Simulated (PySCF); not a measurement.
**CH4BF2OP: NMR shifts at several levels of theory**

How much do the NMR shifts of CH4BF2OP (`FC(F)OBP`) depend on the level of theory, and what does each level cost?

The runs use PySCF 2.14.0, with density-fitted response routines of our own; the level of theory stands in each step. All values are computed, except where a source is named. Atoms are numbered from 0 throughout.

## (1) Starting geometry

10 atoms, charge 0, multiplicity 1; geometry from: GFN2-xTB. The atoms were then displaced at random by about 0.01 Å, so the start is not that level's minimum.

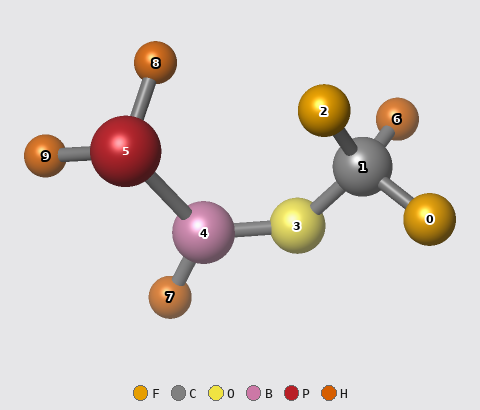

As it starts; fluorine amber, carbon grey, oxygen yellow, boron pink, phosphorus red, hydrogen orange, atoms numbered.

## (2) Relaxing the molecule at PBE0-D3(BJ)/def2-SVP

Job settings and geometry (Å):

```
{"job": {"xc": "PBE0", "basis": "def2-SVP", "d3": "d3bj", "grid": 1, "shake": 0.01, "kind": "geom"}, "charge": 0, "multiplicity": 1}
F     -2.515600    -0.571630     0.608460
C     -1.341490     0.036120     0.785820
F     -1.318780     1.066200    -0.102260
O     -0.334200    -0.864790     0.596690
B      0.692200    -0.852180    -0.236660
P      1.164730     0.569050    -1.410320
H     -1.309570     0.464880     1.808870
H      1.305980    -1.848550    -0.227300
H      1.175740     1.621410    -0.495550
H      2.531420     0.358560    -1.348790
```

Command:

```bash
$ OMP_NUM_THREADS=1 python probes_run.py task.json out
```

The driver reads the jobs from task.json and runs them one after another.

The log of the run:

```text
step   0  E = -680.81832437  max force = 0.038321
step   1  E = -680.82247709  max force = 0.008823
step   2  E = -680.82270152  max force = 0.003300
step   3  E = -680.82269419  max force = 0.001810
step   4  E = -680.82274877  max force = 0.000628
step   5  E = -680.82276813  max force = 0.000317
step   6  E = -680.82277736  max force = 0.000378
optimisation converged
```

It took 29 s on 1 thread of Arm Neoverse V1, shared host; peak memory 0.44 GiB.

The steps of the relaxation:

```
step  energy from step 0 (eV)  largest force component (eV/Å)
   0                   0.0000                          1.9705
   1                  -0.1130                          0.4537
   2                  -0.1191                          0.1697
   3                  -0.1189                          0.0931
   4                  -0.1204                          0.0323
   5                  -0.1209                          0.0163
   6                  -0.1212                          0.0194
```

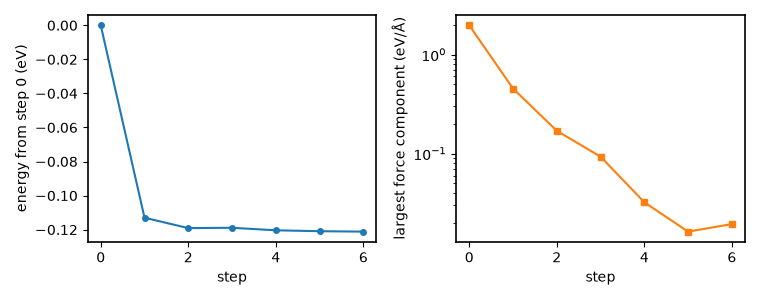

Energy and force, step by step.

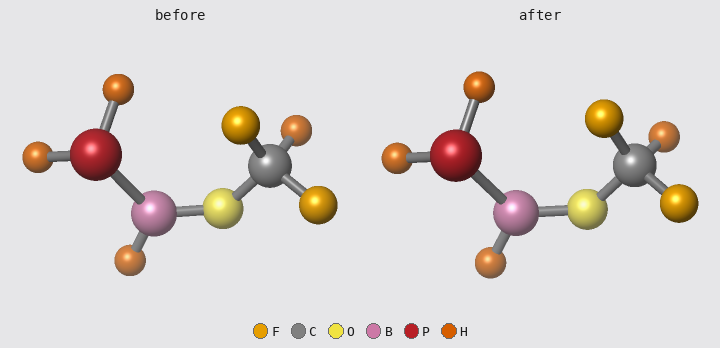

The geometry before (left) and after (right).

Distances of close pairs at the start and the end, largest changes first:

```
 bond  before (Å)  after (Å)  change (Å)
O3–B4       1.322      1.364      +0.042
P5–H9       1.384      1.423      +0.039
B4–H7       1.170      1.208      +0.038
P5–H8       1.394      1.420      +0.026
C1–F2       1.360      1.344      -0.016
B4–P5       1.903      1.911      +0.008
C1–H6       1.110      1.103      -0.007
C1–O3       1.365      1.360      -0.005
```

The final coordinates are the input of the step that follows.

```
                         at the end point                value
  point group (found at 0.08 Å tolerance)                   C1
rotational constants (GHz, main isotopes)  6.119, 1.661, 1.414
                        dipole moment (D)                 2.04
```

## (3) NMR shieldings: HF/pcSseg-2

Job settings and geometry (Å):

```
{"job": {"kind": "nmr", "xc": "HF", "basis": "pcSseg-2", "pop": false}, "charge": 0, "multiplicity": 1}
F     -2.534876    -0.518808     0.529501
C     -1.360270     0.033616     0.841422
F     -1.221630     1.139866     0.091182
O     -0.378845    -0.875932     0.598938
B      0.688175    -0.839302    -0.250406
P      1.189845     0.558103    -1.453712
H     -1.360180     0.320488     1.906003
H      1.306065    -1.876329    -0.298871
H      1.128321     1.702272    -0.614811
H      2.592609     0.335674    -1.366304
```

With the program's defaults for keys left out, this is: GIAO HF/pcSseg-2 NMR shielding, non-relativistic, gas phase.

The log of the run:

```text
final grid: 90248 points
cycle   1  E = -679.3789371833  dE =  9.919e-01  |g| = 8.898e-01  |ddm| = 2.064e+00
cycle   2  E = -679.5075123589  dE = -1.286e-01  |g| = 5.054e-01  |ddm| = 5.910e-01
cycle   3  E = -679.5469019756  dE = -3.939e-02  |g| = 6.858e-02  |ddm| = 2.136e-01
cycle   4  E = -679.5488457597  dE = -1.944e-03  |g| = 2.127e-02  |ddm| = 8.707e-02
cycle   5  E = -679.5490382454  dE = -1.925e-04  |g| = 5.329e-03  |ddm| = 2.676e-02
cycle   6  E = -679.5490603213  dE = -2.208e-05  |g| = 1.679e-03  |ddm| = 1.098e-02
cycle   7  E = -679.5490624355  dE = -2.114e-06  |g| = 6.567e-04  |ddm| = 3.398e-03
cycle   8  E = -679.5490627236  dE = -2.881e-07  |g| = 2.267e-04  |ddm| = 1.222e-03
cycle   9  E = -679.5490627621  dE = -3.851e-08  |g| = 7.440e-05  |ddm| = 4.442e-04
cycle  10  E = -679.5490627670  dE = -4.923e-09  |g| = 2.424e-05  |ddm| = 1.710e-04
cycle  11  E = -679.5490627676  dE = -5.548e-10  |g| = 9.409e-06  |ddm| = 5.434e-05
converged SCF energy = -679.5490627676

GIAO shielding tensors (ppm)
atom      isotropic    diamagn.    paramagn.     s11        s22        s33       span
  0 F      299.546     466.009    -166.464    213.703    309.982    374.953    161.250
  1 C       83.620     232.787    -149.167     72.061     85.506     93.293     21.232
  2 F      310.794     473.901    -163.107    236.432    331.491    364.458    128.026
  3 O      129.948     394.825    -264.876      6.882    115.741    267.221    260.339
  4 B       55.757     192.843    -137.086    -18.480     73.877    111.874    130.354
  5 P      539.275     964.784    -425.510    485.429    539.986    592.408    106.979
  6 H       25.604      27.608      -2.004     22.959     23.271     30.582      7.623
  7 H       25.912      29.310      -3.398     23.560     24.544     29.632      6.072
  8 H       28.999      30.830      -1.831     23.648     28.885     34.464     10.816
  9 H       29.352      29.726      -0.375     24.801     26.763     36.492     11.691
```

Run time: 20 s. Hardware: 1 thread of Arm Neoverse V1, shared host; peak memory 1.1 GiB.

Shifts follow as δ = σ(reference) − σ, with reference shieldings (ppm) from runs at the same level and on the same kind of geometry: ¹H TMS 31.68, ¹³C TMS 191.5, ¹⁹F CFCl3 245.3, ¹⁷O H2O 326.3, ³¹P H3PO4 344.0, ¹¹B BF3·OEt2 114.5. The references are single molecules in the gas phase, so shifts against H2O, NH3, PH3, H3PO4 or CFCl3 are not on the usual liquid scales and can be off by tens of ppm. Atoms listed in one row are averaged.

```
 atoms                                environment  σ (ppm)  δ (ppm)
    C1                 sp3 CH bonded to 2 F and O     83.6    107.9
    H6  hydrogen on an sp3 CH bonded to 2 F and O    25.60     6.08
    H7         hydrogen on a boron bonded to O, P    25.91     5.77
H8, H9       hydrogen on a phosphorus bonded to B    29.18     2.51
F0, F2                    fluorine of a CF2 group    305.2    -59.9
    O3                      oxygen bonded to C, B    129.9    196.4
    B4                    boron bonded to O, P, H     55.8     58.8
    P5                phosphorus bonded to B, 2 H    539.3   -195.3
```

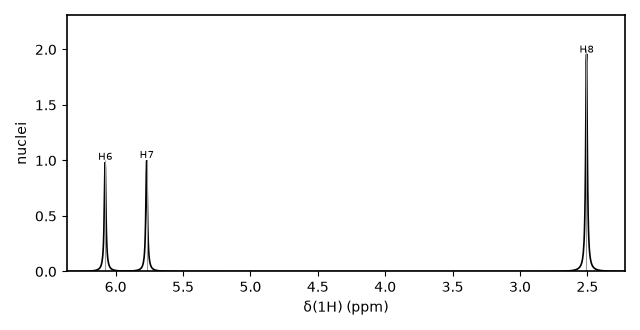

¹H lines at the computed shifts, without couplings. Lines are broadened to a width of 0.01 ppm (Lorentzian).

## (4) NMR shieldings: LDA/pcSseg-2

The job, as its differences from that of step 3:

```diff
@@ -1,2 +1,2 @@
-{"job": {"kind": "nmr", "xc": "HF", "basis": "pcSseg-2", "pop": false}, "charge": 0, "multiplicity": 1}
+{"job": {"kind": "nmr", "xc": "LDA", "basis": "pcSseg-2", "pop": false}, "charge": 0, "multiplicity": 1}
 F     -2.534876    -0.518808     0.529501
```

Method: GIAO LDA/pcSseg-2 NMR shielding, non-relativistic, gas phase.

The log of the run:

```text
coarse grid: 9536 points
cycle   1  E = -678.0127506084  dE =  7.209e-01  |g| = 9.067e-01  |ddm| = 2.244e+00
cycle   2  E = -677.6167785509  dE =  3.960e-01  |g| = 1.781e+00  |ddm| = 1.227e+00
cycle   3  E = -678.1358890672  dE = -5.191e-01  |g| = 2.009e-01  |ddm| = 8.780e-01
cycle   4  E = -678.1419382140  dE = -6.049e-03  |g| = 1.244e-01  |ddm| = 1.714e-01
cycle   5  E = -678.1443704910  dE = -2.432e-03  |g| = 2.080e-02  |ddm| = 5.710e-02
cycle   6  E = -678.1444528190  dE = -8.233e-05  |g| = 8.112e-03  |ddm| = 2.215e-02
cycle   7  E = -678.1444660083  dE = -1.319e-05  |g| = 1.753e-03  |ddm| = 7.117e-03
cycle   8  E = -678.1444666643  dE = -6.560e-07  |g| = 4.855e-04  |ddm| = 1.702e-03
final grid: 90248 points
cycle   9  E = -678.1347535105  dE = -8.952e-05  |g| = 4.900e-03  |ddm| = 3.481e-02
cycle  10  E = -678.1347407145  dE =  1.280e-05  |g| = 1.000e-02  |ddm| = 5.808e-03
cycle  11  E = -678.1347568911  dE = -1.618e-05  |g| = 1.093e-03  |ddm| = 4.328e-03
cycle  12  E = -678.1347570643  dE = -1.732e-07  |g| = 5.151e-04  |ddm| = 1.061e-03
cycle  13  E = -678.1347571307  dE = -6.637e-08  |g| = 5.781e-05  |ddm| = 4.368e-04
cycle  14  E = -678.1347571314  dE = -6.955e-10  |g| = 2.008e-05  |ddm| = 6.378e-05
converged SCF energy = -678.1347571314

GIAO shielding tensors (ppm)
atom      isotropic    diamagn.    paramagn.     s11        s22        s33       span
  0 F      238.397     465.982    -227.585    152.998    254.096    308.098    155.100
  1 C       47.664     238.027    -190.363     25.049     52.226     65.717     40.667
  2 F      249.667     475.545    -225.878    177.644    276.281    295.076    117.433
  3 O       47.075     393.428    -346.352   -101.830     19.858    223.198    325.027
  4 B       30.048     194.951    -164.903    -59.325     49.536     99.933    159.258
  5 P      489.257     967.777    -478.520    409.258    475.286    583.227    173.969
  6 H       23.665      27.745      -4.080     21.356     21.865     27.774      6.418
  7 H       24.228      28.766      -4.539     20.970     23.178     28.535      7.565
  8 H       27.519      29.579      -2.059     22.539     27.100     32.920     10.381
  9 H       28.010      28.725      -0.715     23.678     25.568     34.785     11.107
```

Wall time 36 s (1 thread of Arm Neoverse V1, shared host); peak memory 0.93 GiB.

In short: δ C1 132.6, F0 -105.8, O3 287.3, B4 60.9, H6 7.11, H7 6.54 ppm (means over like atoms).

## (5) Shielding tensors: PBE/pcSseg-2

The job, as its differences from that of step 4:

```diff
@@ -1,2 +1,2 @@
-{"job": {"kind": "nmr", "xc": "LDA", "basis": "pcSseg-2", "pop": false}, "charge": 0, "multiplicity": 1}
+{"job": {"kind": "nmr", "xc": "PBE", "basis": "pcSseg-2", "pop": false}, "charge": 0, "multiplicity": 1}
 F     -2.534876    -0.518808     0.529501
```

Level: GIAO PBE/pcSseg-2 NMR shielding, non-relativistic, gas phase.

The log of the run:

```text
coarse grid: 9536 points
cycle   1  E = -681.1697322274  dE =  7.336e-01  |g| = 9.264e-01  |ddm| = 2.149e+00
cycle   2  E = -680.7811994132  dE =  3.885e-01  |g| = 1.779e+00  |ddm| = 1.224e+00
cycle   3  E = -681.2979811835  dE = -5.168e-01  |g| = 1.853e-01  |ddm| = 8.770e-01
cycle   4  E = -681.3029054191  dE = -4.924e-03  |g| = 1.198e-01  |ddm| = 1.587e-01
cycle   5  E = -681.3052139965  dE = -2.309e-03  |g| = 1.917e-02  |ddm| = 5.539e-02
cycle   6  E = -681.3052853324  dE = -7.134e-05  |g| = 7.166e-03  |ddm| = 2.041e-02
cycle   7  E = -681.3052958103  dE = -1.048e-05  |g| = 1.698e-03  |ddm| = 6.536e-03
cycle   8  E = -681.3052964317  dE = -6.215e-07  |g| = 4.666e-04  |ddm| = 1.661e-03
final grid: 90248 points
cycle   9  E = -681.3075007481  dE = -1.381e-04  |g| = 1.048e-02  |ddm| = 4.474e-02
cycle  10  E = -681.3074603764  dE =  4.037e-05  |g| = 1.877e-02  |ddm| = 1.340e-02
cycle  11  E = -681.3075203618  dE = -5.999e-05  |g| = 1.741e-03  |ddm| = 8.382e-03
cycle  12  E = -681.3075208786  dE = -5.168e-07  |g| = 8.592e-04  |ddm| = 1.553e-03
cycle  13  E = -681.3075210120  dE = -1.335e-07  |g| = 2.629e-04  |ddm| = 5.837e-04
cycle  14  E = -681.3075210230  dE = -1.097e-08  |g| = 5.735e-05  |ddm| = 1.608e-04
cycle  15  E = -681.3075210236  dE = -6.078e-10  |g| = 1.082e-05  |ddm| = 4.659e-05
converged SCF energy = -681.3075210236

GIAO shielding tensors (ppm)
atom      isotropic    diamagn.    paramagn.     s11        s22        s33       span
  0 F      241.655     466.506    -224.851    157.359    251.512    316.094    158.734
  1 C       50.391     237.718    -187.327     27.874     55.388     67.911     40.037
  2 F      252.618     475.809    -223.191    181.119    272.757    303.979    122.860
  3 O       54.833     392.632    -337.799    -88.791     30.554    222.736    311.527
  4 B       35.535     194.953    -159.419    -47.281     53.821    100.064    147.345
  5 P      499.907     967.477    -467.570    430.212    489.092    580.418    150.207
  6 H       24.170      28.049      -3.879     21.870     22.356     28.283      6.413
  7 H       24.799      29.193      -4.394     21.709     23.751     28.937      7.228
  8 H       28.121      30.387      -2.265     23.154     27.877     33.333     10.179
  9 H       28.595      29.254      -0.659     24.272     26.271     35.241     10.969
```

It took 44 s on 1 thread of Arm Neoverse V1, shared host; peak memory 0.88 GiB.

In short: δ C1 129.0, F0 -104.2, O3 273.0, B4 57.2, H6 7.01, H7 6.38 ppm (means over like atoms).

## (6) Nuclear shieldings: BLYP/pcSseg-2

The job, as its differences from that of step 5:

```diff
@@ -1,2 +1,2 @@
-{"job": {"kind": "nmr", "xc": "PBE", "basis": "pcSseg-2", "pop": false}, "charge": 0, "multiplicity": 1}
+{"job": {"kind": "nmr", "xc": "BLYP", "basis": "pcSseg-2", "pop": false}, "charge": 0, "multiplicity": 1}
 F     -2.534876    -0.518808     0.529501
```

With the program's defaults for keys left out, this is: GIAO BLYP/pcSseg-2 NMR shielding, non-relativistic, gas phase.

The log of the run:

```text
coarse grid: 9536 points
cycle   1  E = -681.6106945481  dE =  7.391e-01  |g| = 1.013e+00  |ddm| = 2.130e+00
cycle   2  E = -681.1211812675  dE =  4.895e-01  |g| = 1.981e+00  |ddm| = 1.347e+00
cycle   3  E = -681.7595852796  dE = -6.384e-01  |g| = 2.133e-01  |ddm| = 9.839e-01
cycle   4  E = -681.7661409959  dE = -6.556e-03  |g| = 1.374e-01  |ddm| = 1.805e-01
cycle   5  E = -681.7690996401  dE = -2.959e-03  |g| = 2.302e-02  |ddm| = 6.267e-02
cycle   6  E = -681.7692028450  dE = -1.032e-04  |g| = 8.429e-03  |ddm| = 2.468e-02
cycle   7  E = -681.7692171996  dE = -1.435e-05  |g| = 1.870e-03  |ddm| = 7.535e-03
cycle   8  E = -681.7692179455  dE = -7.459e-07  |g| = 5.356e-04  |ddm| = 1.838e-03
final grid: 90248 points
cycle   9  E = -681.7683876697  dE = -1.127e-04  |g| = 7.090e-03  |ddm| = 4.013e-02
cycle  10  E = -681.7683695165  dE =  1.815e-05  |g| = 1.305e-02  |ddm| = 8.366e-03
cycle  11  E = -681.7683952931  dE = -2.578e-05  |g| = 1.177e-03  |ddm| = 5.459e-03
cycle  12  E = -681.7683954416  dE = -1.485e-07  |g| = 7.685e-04  |ddm| = 1.077e-03
cycle  13  E = -681.7683955478  dE = -1.062e-07  |g| = 1.358e-04  |ddm| = 4.276e-04
cycle  14  E = -681.7683955511  dE = -3.301e-09  |g| = 4.973e-05  |ddm| = 1.278e-04
cycle  15  E = -681.7683955517  dE = -5.209e-10  |g| = 7.632e-06  |ddm| = 3.994e-05
converged SCF energy = -681.7683955517

GIAO shielding tensors (ppm)
atom      isotropic    diamagn.    paramagn.     s11        s22        s33       span
  0 F      240.044     467.346    -227.302    154.293    247.835    318.004    163.711
  1 C       45.697     235.436    -189.739     23.341     50.853     62.897     39.556
  2 F      251.489     476.140    -224.651    178.195    269.581    306.690    128.495
  3 O       53.670     392.428    -338.758    -84.467     28.676    216.800    301.267
  4 B       33.068     193.109    -160.041    -49.966     52.318     96.852    146.818
  5 P      479.333     967.036    -487.704    411.343    469.986    556.669    145.326
  6 H       24.346      28.252      -3.906     22.114     22.552     28.371      6.258
  7 H       25.141      29.483      -4.341     22.152     24.124     29.148      6.996
  8 H       28.433      30.468      -2.035     23.542     28.349     33.409      9.867
  9 H       28.905      29.469      -0.564     24.655     26.705     35.355     10.700
```

Wall time 44 s (1 thread of Arm Neoverse V1, shared host); peak memory 0.88 GiB.

In short: δ C1 129.3, F0 -102.6, O3 271.5, B4 58.1, H6 7.03, H7 6.23 ppm (means over like atoms).

## (7) Shielding tensors: BP86/pcSseg-2

The job, as its differences from that of step 6:

```diff
@@ -1,2 +1,2 @@
-{"job": {"kind": "nmr", "xc": "BLYP", "basis": "pcSseg-2", "pop": false}, "charge": 0, "multiplicity": 1}
+{"job": {"kind": "nmr", "xc": "BP86", "basis": "pcSseg-2", "pop": false}, "charge": 0, "multiplicity": 1}
 F     -2.534876    -0.518808     0.529501
```

With the program's defaults for keys left out, this is: GIAO BP86/pcSseg-2 NMR shielding, non-relativistic, gas phase.

The log of the run:

```text
coarse grid: 9536 points
cycle   1  E = -681.7135888147  dE =  7.378e-01  |g| = 9.478e-01  |ddm| = 2.143e+00
cycle   2  E = -681.3147377252  dE =  3.989e-01  |g| = 1.811e+00  |ddm| = 1.222e+00
cycle   3  E = -681.8471695291  dE = -5.324e-01  |g| = 1.852e-01  |ddm| = 8.741e-01
cycle   4  E = -681.8520794135  dE = -4.910e-03  |g| = 1.213e-01  |ddm| = 1.593e-01
cycle   5  E = -681.8544342062  dE = -2.355e-03  |g| = 1.947e-02  |ddm| = 5.571e-02
cycle   6  E = -681.8545079241  dE = -7.372e-05  |g| = 7.031e-03  |ddm| = 2.030e-02
cycle   7  E = -681.8545177419  dE = -9.818e-06  |g| = 1.709e-03  |ddm| = 6.268e-03
final grid: 90248 points
cycle   8  E = -681.8558077903  dE = -1.193e-04  |g| = 5.606e-03  |ddm| = 4.396e-02
cycle   9  E = -681.8557929428  dE =  1.485e-05  |g| = 9.845e-03  |ddm| = 1.053e-02
cycle  10  E = -681.8558146635  dE = -2.172e-05  |g| = 1.295e-03  |ddm| = 6.660e-03
cycle  11  E = -681.8558148948  dE = -2.313e-07  |g| = 6.704e-04  |ddm| = 1.167e-03
cycle  12  E = -681.8558149937  dE = -9.894e-08  |g| = 1.795e-04  |ddm| = 6.456e-04
cycle  13  E = -681.8558150021  dE = -8.390e-09  |g| = 3.872e-05  |ddm| = 1.792e-04
cycle  14  E = -681.8558150024  dE = -2.417e-10  |g| = 1.345e-05  |ddm| = 2.886e-05
converged SCF energy = -681.8558150024

GIAO shielding tensors (ppm)
atom      isotropic    diamagn.    paramagn.     s11        s22        s33       span
  0 F      243.662     466.210    -222.548    159.386    254.111    317.487    158.102
  1 C       50.568     237.997    -187.429     28.237     55.541     67.926     39.689
  2 F      254.428     475.196    -220.768    182.896    274.916    305.472    122.576
  3 O       57.204     392.110    -334.905    -85.203     33.438    223.378    308.581
  4 B       36.661     194.708    -158.047    -45.220     54.972    100.229    145.449
  5 P      495.910     967.540    -471.630    427.587    485.777    574.367    146.779
  6 H       24.228      28.052      -3.825     21.942     22.424     28.318      6.376
  7 H       24.901      29.220      -4.319     21.858     23.848     28.995      7.137
  8 H       28.198      30.335      -2.137     23.224     27.991     33.379     10.155
  9 H       28.673      29.258      -0.586     24.358     26.369     35.292     10.934
```

Wall time 43 s (1 thread of Arm Neoverse V1, shared host); peak memory 0.86 GiB.

In short: δ C1 128.6, F0 -105.1, O3 268.9, B4 56.7, H6 7.01, H7 6.33 ppm (means over like atoms).

## (8) Shielding tensors: OPBE/pcSseg-2

The job, as its differences from that of step 7:

```diff
@@ -1,2 +1,2 @@
-{"job": {"kind": "nmr", "xc": "BP86", "basis": "pcSseg-2", "pop": false}, "charge": 0, "multiplicity": 1}
+{"job": {"kind": "nmr", "xc": "OPBE", "basis": "pcSseg-2", "pop": false}, "charge": 0, "multiplicity": 1}
 F     -2.534876    -0.518808     0.529501
```

Method: GIAO OPBE/pcSseg-2 NMR shielding, non-relativistic, gas phase.

The log of the run:

```text
coarse grid: 9536 points
cycle   1  E = -681.4672731777  dE =  7.253e-01  |g| = 8.999e-01  |ddm| = 2.170e+00
cycle   2  E = -681.1578355014  dE =  3.094e-01  |g| = 1.628e+00  |ddm| = 1.156e+00
cycle   3  E = -681.5935321674  dE = -4.357e-01  |g| = 1.365e-01  |ddm| = 7.950e-01
cycle   4  E = -681.5958221463  dE = -2.290e-03  |g| = 1.038e-01  |ddm| = 1.336e-01
cycle   5  E = -681.5976809326  dE = -1.859e-03  |g| = 1.653e-02  |ddm| = 5.061e-02
cycle   6  E = -681.5977374364  dE = -5.650e-05  |g| = 5.330e-03  |ddm| = 1.720e-02
cycle   7  E = -681.5977429845  dE = -5.548e-06  |g| = 1.582e-03  |ddm| = 5.217e-03
final grid: 90248 points
cycle   8  E = -681.6027786339  dE = -2.686e-04  |g| = 2.809e-02  |ddm| = 7.462e-02
cycle   9  E = -681.6024366092  dE =  3.420e-04  |g| = 5.129e-02  |ddm| = 4.273e-02
cycle  10  E = -681.6029230222  dE = -4.864e-04  |g| = 5.838e-03  |ddm| = 2.668e-02
cycle  11  E = -681.6029304278  dE = -7.406e-06  |g| = 1.627e-03  |ddm| = 5.167e-03
cycle  12  E = -681.6029310843  dE = -6.565e-07  |g| = 5.137e-04  |ddm| = 1.920e-03
cycle  13  E = -681.6029311564  dE = -7.213e-08  |g| = 1.145e-04  |ddm| = 5.374e-04
cycle  14  E = -681.6029311597  dE = -3.263e-09  |g| = 2.841e-05  |ddm| = 1.029e-04
cycle  15  E = -681.6029311599  dE = -1.662e-10  |g| = 8.485e-06  |ddm| = 2.978e-05
converged SCF energy = -681.6029311599

GIAO shielding tensors (ppm)
atom      isotropic    diamagn.    paramagn.     s11        s22        s33       span
  0 F      252.450     466.727    -214.276    171.682    261.780    323.889    152.206
  1 C       59.674     240.617    -180.944     37.972     64.453     76.597     38.625
  2 F      262.290     476.469    -214.179    193.624    280.470    312.774    119.150
  3 O       72.777     394.365    -321.589    -66.348     52.508    232.169    298.518
  4 B       44.364     197.367    -153.002    -31.889     60.848    104.135    136.024
  5 P      529.478     968.520    -439.043    464.660    520.752    603.021    138.361
  6 H       24.294      27.867      -3.573     21.917     22.404     28.559      6.642
  7 H       24.834      29.192      -4.358     21.826     23.711     28.966      7.140
  8 H       28.145      31.058      -2.912     23.087     27.838     33.511     10.424
  9 H       28.606      29.414      -0.807     24.212     26.239     35.368     11.156
```

Run time: 45 s. Hardware: 1 thread of Arm Neoverse V1, shared host; peak memory 0.86 GiB.

In short: δ C1 124.7, F0 -102.2, O3 256.4, B4 53.4, H6 6.91, H7 6.36 ppm (means over like atoms).

(Continued in part 2 of 2.)
